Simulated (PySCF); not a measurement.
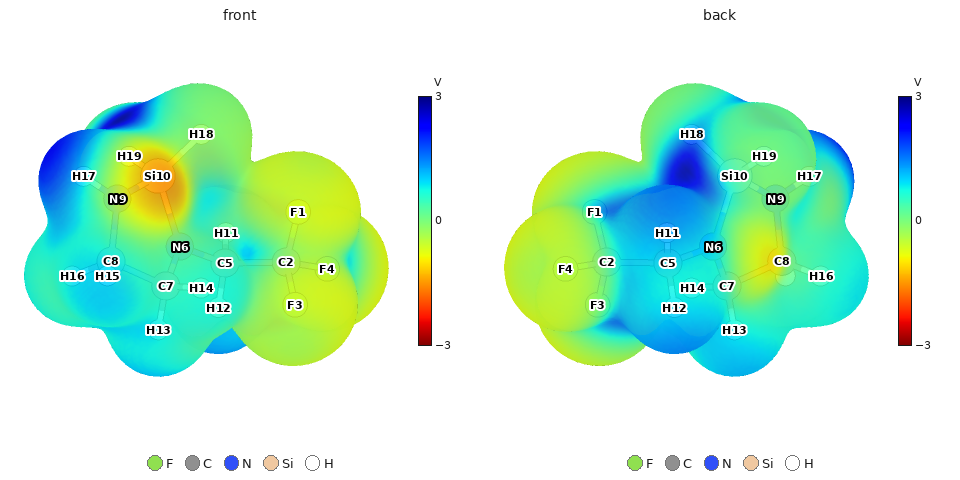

The picture shows: C4H9F3N2Si. The electrostatic potential painted on the density surface at 0.004 e/bohr³, seen from the front and from behind; the colour scale runs from red (negative) to blue (positive).

Geometry: GFN2-xTB.

All numbers below come from PBE0/pcSseg-1, SCF density, gas phase, non-relativistic in PySCF 2.14.0.

```yaml
atoms:
  - { symbol: F, position_ang: [1.9165, 0.4149, 1.5841] }
  - { symbol: C, position_ang: [2.3434, -0.0102, 0.3887] }
  - { symbol: F, position_ang: [2.3985, -1.3492, 0.4554] }
  - { symbol: F, position_ang: [3.6166, 0.4082, 0.2653] }
  - { symbol: C, position_ang: [1.4790, 0.5036, -0.7697] }
  - { symbol: N, position_ang: [0.0866, 0.2990, -0.6023] }
  - { symbol: C, position_ang: [-0.4062, -1.0602, -0.6722] }
  - { symbol: C, position_ang: [-1.9290, -0.9518, -0.6565] }
  - { symbol: N, position_ang: [-2.2324, 0.1496, 0.2338] }
  - { symbol: Si, position_ang: [-0.9924, 1.3355, 0.2661] }
  - { symbol: H, position_ang: [1.6749, 1.5757, -0.8451] }
  - { symbol: H, position_ang: [1.8518, 0.0029, -1.6749] }
  - { symbol: H, position_ang: [-0.0485, -1.5425, -1.5881] }
  - { symbol: H, position_ang: [-0.0696, -1.6558, 0.1853] }
  - { symbol: H, position_ang: [-2.3814, -1.8762, -0.2855] }
  - { symbol: H, position_ang: [-2.3028, -0.7665, -1.6724] }
  - { symbol: H, position_ang: [-3.2129, 0.3504, 0.3275] }
  - { symbol: H, position_ang: [-0.6986, 1.6412, 1.6635] }
  - { symbol: H, position_ang: [-1.1032, 2.5406, -0.5651] }
```

> Where is the surface potential most negative and most positive?

The most negative region (about −1.4 V, or −32 kcal/mol for a unit charge) lies over N9, the most positive (about +2.5 V, or +58 kcal/mol for a unit charge) over Si10. N9 is a likely acceptor of a hydrogen bond.

> How polar is the molecule by this calculation?

Its dipole moment is 2.78 D.

Timing: the PBE0/pcSseg-1 NMR shielding run behind this (19 atoms in its input) took 57 s on one thread of Intel Xeon Platinum 8488C, with a peak memory of 1.1 GiB. The host was shared with other jobs.
